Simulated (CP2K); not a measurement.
# CH2AlN (SMILES N#[C][AlH2]) at PBE/DZVP-MOLOPT-SR-GTH (core potential)

Aim: the vertical ionisation energy of CH2AlN at PBE/DZVP-MOLOPT-SR-GTH (core potential), from 2 runs. 

Program for the calculation: CP2K 2026.2.

2 further runs of the same task are left out: 2 set aside as unsound or not needed. Runs told in other sessions of the task aren't counted.

### Step 1. The system as given

CH2AlN has 5 atoms, charge 0, and is taken as a singlet. SMILES: `N#[C][AlH2]`. Geometry: relaxed at PBE0-D4/def2-TZVP.

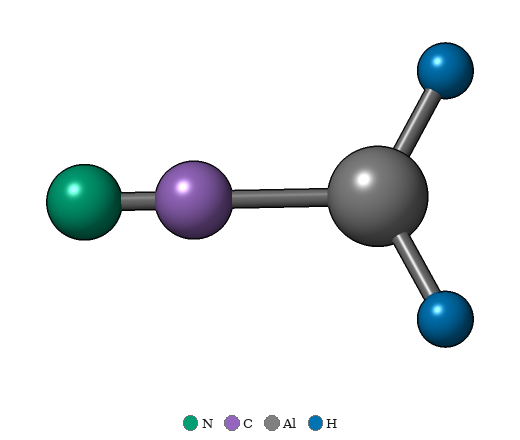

Viewed from a chosen angle; nitrogen teal, carbon purple, aluminium grey, hydrogen blue.

### Step 2. The energy at PBE/DZVP-MOLOPT-SR-GTH (core potential)

gas.inp reads:

```
&GLOBAL
   PROJECT_NAME gas
   RUN_TYPE ENERGY
   PRINT_LEVEL MEDIUM
&END GLOBAL

&FORCE_EVAL
   METHOD QUICKSTEP
   &DFT
      BASIS_SET_FILE_NAME BASIS_MOLOPT
      POTENTIAL_FILE_NAME GTH_POTENTIALS
      &QS
         METHOD GPW
         EPS_DEFAULT 1.0E-10
      &END QS
      &MGRID
         CUTOFF 400
         REL_CUTOFF 50
         NGRIDS 4
      &END MGRID
      &POISSON
         PERIODIC NONE
         POISSON_SOLVER MULTIPOLE
      &END POISSON
      &SCF
         SCF_GUESS ATOMIC
         EPS_SCF 1.0E-06
         MAX_SCF 40
         &OT
            MINIMIZER DIIS
            PRECONDITIONER FULL_ALL
         &END OT
         &OUTER_SCF
            EPS_SCF 1.0E-06
            MAX_SCF 5
         &END OUTER_SCF
      &END SCF
      &XC
         &XC_FUNCTIONAL PBE
         &END XC_FUNCTIONAL
      &END XC
      &PRINT
         &MOMENTS
            PERIODIC F
            REFERENCE COM
            MAX_MOMENT 1
         &END MOMENTS
         &MO_CUBES
            NLUMO 1
            NHOMO -1
            WRITE_CUBE F
         &END MO_CUBES
         &HIRSHFELD OFF
         &END HIRSHFELD
      &END PRINT
   &END DFT
   &SUBSYS
      &CELL
         ABC 10 10.2 9.5
         PERIODIC NONE
      &END CELL
      &COORD
         N      6.506000     3.475400     6.007200
         C      5.837900     4.123400     5.324800
         Al     4.716500     5.211400     4.178400
         H      3.494000     4.498500     3.492800
         H      5.114000     6.724600     4.020400
      &END COORD
      &KIND N
         BASIS_SET DZVP-MOLOPT-SR-GTH-q5
         POTENTIAL GTH-PBE-q5
      &END KIND
      &KIND C
         BASIS_SET DZVP-MOLOPT-SR-GTH-q4
         POTENTIAL GTH-PBE-q4
      &END KIND
      &KIND Al
         BASIS_SET DZVP-MOLOPT-SR-GTH-q3
         POTENTIAL GTH-PBE-q3
      &END KIND
      &KIND H
         BASIS_SET DZVP-MOLOPT-SR-GTH-q1
         POTENTIAL GTH-PBE-q1
      &END KIND
   &END SUBSYS
&END FORCE_EVAL
```

Started as:

```console
OMP_NUM_THREADS=1 cp2k.psmp -i gas.inp -o gas.out
```

Standard output:

```text
CP2K| version string:                                       CP2K version 2026.2
[...]
 GLOBAL| Method name                                                        CP2K
[...]
 GLOBAL| Run type                                                         ENERGY
[...]
 DFT| Spin restricted Kohn-Sham (RKS) calculation                            RKS
 DFT| Multiplicity                                                             1
[...]
 DFT| Charge                                                                   0
[...]
 FUNCTIONAL| PBE:
 QS| Method:                                                                 GPW
[...]
 QS| Density cutoff [a.u.]:                                                200.0
[...]
 QS| Relative density cutoff [a.u.]:                                        25.0
[...]
                             - Atoms:                                          5
[...]
                             - Spherical basis functions:                     49
[...]
 Number of electrons:                                                         14
[...]
     1 OT DIIS     0.15E+00    4.0     0.22313054       -17.8497798700 -1.78E+01
[...]
    20 OT DIIS     0.15E+00    4.6     0.00000064       -18.7988609427 -2.35E-11
  *** SCF run converged in    20 steps ***
[...]
  Overlap energy of the core charge distribution:               0.00000725829478
  Self energy of the core charge distribution:                -46.64847051972696
  Core Hamiltonian energy:                                     13.36333008671800
  Hartree energy:                                              20.09485654604176
  Exchange-correlation energy:                                 -5.60858431403435
  Total energy:                                               -18.79886094270676
[...]
                     Mulliken Population Analysis
 #  Atom  Element  Kind  Atomic population                           Net charge
       1     N        1          5.420507                             -0.420507
       2     C        2          3.817599                              0.182401
       3     Al       3          2.916209                              0.083791
       4     H        4          0.922924                              0.077076
       5     H        4          0.922761                              0.077239
 # Total charge                             14.000000                 -0.000000
[...]
  Dipole moment [Debye]
    X= -0.2003700E+01 Y=  0.1942877E+01 Z= -0.2059065E+01  Total=      3.4683329
[...]
 HOMO - LUMO gap [eV] :    4.624271
 ENERGY| Total FORCE_EVAL ( QS ) energy [hartree]            -18.798860942706764
[...]
```

Wall time 90 s (1 thread of Intel Xeon Platinum 8175M at 2.50GHz (Skylake/Cascade Lake), shared host); peak memory 0.82 GiB.

### Step 3. The doublet cation

molecule.xyz reads:

```xyz
5

N      1.382300    -1.346000     1.394200
C      0.714200    -0.698000     0.711800
Al    -0.407200     0.390000    -0.434600
H     -1.629700    -0.322900    -1.120200
H     -0.009700     1.903200    -0.592600
```

qs.inp reads:

```
&GLOBAL
   PROJECT qs
   RUN_TYPE ENERGY
   PRINT_LEVEL MEDIUM
&END
&FORCE_EVAL
   METHOD QS
   &DFT
      BASIS_SET_FILE_NAME BASIS_MOLOPT
      POTENTIAL_FILE_NAME GTH_POTENTIALS
      CHARGE 1
      MULTIPLICITY 2
      UNRESTRICTED_KOHN_SHAM T
      &QS
         METHOD GPW
         EPS_DEFAULT 1.0E-10
      &END
      ! plane-wave cutoff in Ry
      &MGRID
         CUTOFF 400
         REL_CUTOFF 50
         NGRIDS 4
      &END
      ! cluster boundary conditions
      &POISSON
         PERIODIC NONE
         POISSON_SOLVER MULTIPOLE
      &END
      &SCF
         SCF_GUESS ATOMIC
         EPS_SCF 1.0E-06
         MAX_SCF 30
         &OT
            MINIMIZER DIIS
            PRECONDITIONER FULL_SINGLE_INVERSE
         &END
         &OUTER_SCF
            EPS_SCF 1.0E-06
            MAX_SCF 5
         &END
      &END
      &XC
         &XC_FUNCTIONAL PBE
         &END
      &END
      ! extra output
      &PRINT
         &MOMENTS
            PERIODIC F
            REFERENCE COM
            MAX_MOMENT 1
         &END
         &MO_CUBES
            NLUMO 3
            NHOMO -1
            WRITE_CUBE F
         &END
         &HIRSHFELD OFF
         &END
      &END
   &END
   &SUBSYS
      &CELL
         ABC 10 10.2 9.5
         PERIODIC NONE
      &END
      &TOPOLOGY
         COORD_FILE_NAME molecule.xyz
         COORD_FILE_FORMAT XYZ
         &CENTER_COORDINATES
         &END
      &END
      &KIND N
         BASIS_SET DZVP-MOLOPT-SR-GTH-q5
         POTENTIAL GTH-PBE-q5
      &END
      &KIND C
         BASIS_SET DZVP-MOLOPT-SR-GTH-q4
         POTENTIAL GTH-PBE-q4
      &END
      &KIND Al
         BASIS_SET DZVP-MOLOPT-SR-GTH-q3
         POTENTIAL GTH-PBE-q3
      &END
      &KIND H
         BASIS_SET DZVP-MOLOPT-SR-GTH-q1
         POTENTIAL GTH-PBE-q1
      &END
   &END
&END
```

Started as:

```console
OMP_NUM_THREADS=1 cp2k.psmp -i qs.inp > qs.out 2>&1
```

Standard output:

```text
CP2K| version string:                                       CP2K version 2026.2
[...]
 GLOBAL| Method name                                                        CP2K
[...]
 GLOBAL| Run type                                                         ENERGY
[...]
 DFT| Spin unrestricted (spin-polarized) Kohn-Sham calculation               UKS
 DFT| Multiplicity                                                             2
[...]
 DFT| Charge                                                                   1
[...]
 FUNCTIONAL| PBE:
 QS| Method:                                                                 GPW
[...]
 QS| Density cutoff [a.u.]:                                                200.0
[...]
 QS| Relative density cutoff [a.u.]:                                        25.0
[...]
                             - Atoms:                                          5
[...]
                             - Spherical basis functions:                     49
[...]
 Number of electrons:                                                          7
[...]
     1 OT DIIS     0.80E-01    6.1     0.12237256       -17.2549106909 -1.73E+01
[...]
    24 OT DIIS     0.80E-01    6.6     0.00000084       -18.3929053215 -5.90E-10
  *** SCF run converged in    24 steps ***
[...]
  Overlap energy of the core charge distribution:               0.00000725829478
  Self energy of the core charge distribution:                -46.64847051972696
  Core Hamiltonian energy:                                     13.07513053726272
  Hartree energy:                                              20.47275029642898
  Exchange-correlation energy:                                 -5.29232289376800
  Total energy:                                               -18.39290532150848
[...]
                     Mulliken Population Analysis
 #  Atom  Element  Kind  Atomic population (alpha,beta) Net charge  Spin moment
       1     N        1         2.703347     2.441776    -0.145123     0.261570
       2     C        2         1.938592     1.822628     0.238780     0.115963
       3     Al       3         1.270242     1.123670     0.606087     0.146572
       4     H        4         0.544308     0.305414     0.150278     0.238894
       5     H        4         0.543511     0.306511     0.149978     0.237000
 # Total charge and spin        7.000000     6.000000     1.000000     1.000000
[...]
  Dipole moment [Debye]
    X= -0.3500642E+01 Y=  0.3372953E+01 Z= -0.3580571E+01  Total=      6.0375317
[...]
 HOMO - LUMO gap [eV] :    0.236015
 ENERGY| Total FORCE_EVAL ( QS ) energy [hartree]            -18.392905321508483
[...]
```

Wall time 9.4 min (1 thread of Intel Xeon Platinum 8175M at 2.50GHz (Skylake/Cascade Lake), shared host); peak memory 1 GiB.

### Step 4. What came out

Level: PBE/DZVP-MOLOPT-SR-GTH (core potential).

```
                                          quantity         value
                      singlet CH2AlN: total energy  -18.79886 Eh
                     singlet CH2AlN: dipole moment        3.47 D
                       singlet CH2AlN: HOMO energy      -7.82 eV
                       singlet CH2AlN: LUMO energy      -3.20 eV
                     singlet CH2AlN: HOMO–LUMO gap       4.62 eV
                      doublet cation: total energy  -18.39291 Eh
doublet cation: HOMO energy (highest over α and β)     -14.50 eV
 doublet cation: LUMO energy (lowest over α and β)     -14.26 eV
                              doublet cation: ⟨S²⟩         0.757
vertical ionisation energy (to the doublet cation)     11.047 eV
```

What this shows: Removing an electron at fixed nuclei costs 11.05 eV (255 kcal/mol). The negative HOMO energy of the first species, 7.82 eV, lies 3.22 eV below that difference.
